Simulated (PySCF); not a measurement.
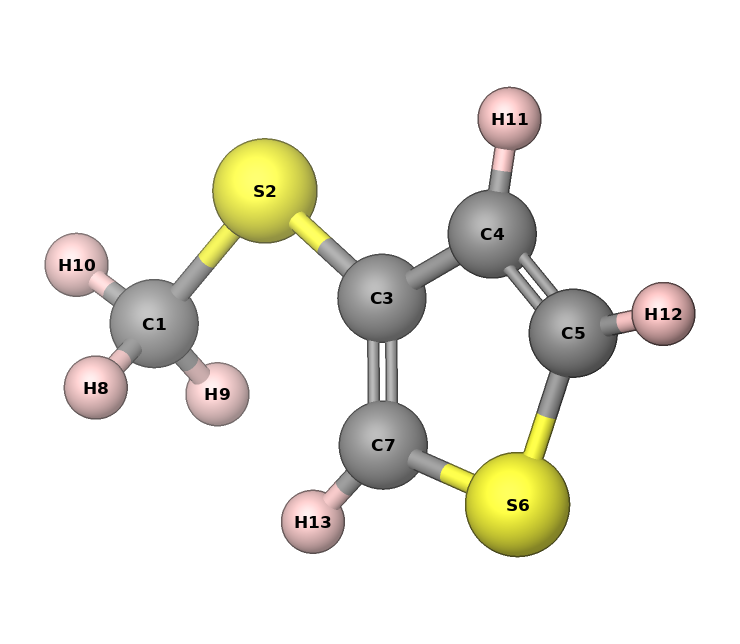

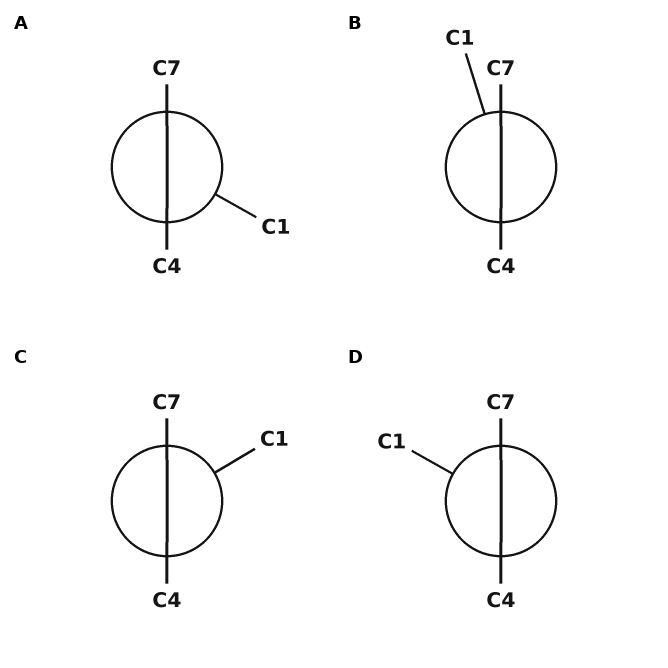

Depth is shown by fading: the farther an atom, the more it takes the colour of the background. Bonds that would overlap in a projection are set slightly apart. The computed structure is the end point of a PBE0-D3(BJ)/def2-SVP optimisation. No frequency run is at hand to confirm it as a minimum.

Which Newman projection shows the view along C3–S2, with C3 in front?

Answer. B. The torsion angle C4–C3–S2–C1 is 179°, antiperiplanar (anti).

Time and hardware: the PBE0-D3(BJ)/def2-SVP geometry optimisation behind this (13 atoms in its input) took 32 s of wall time on one thread (processor not recorded).
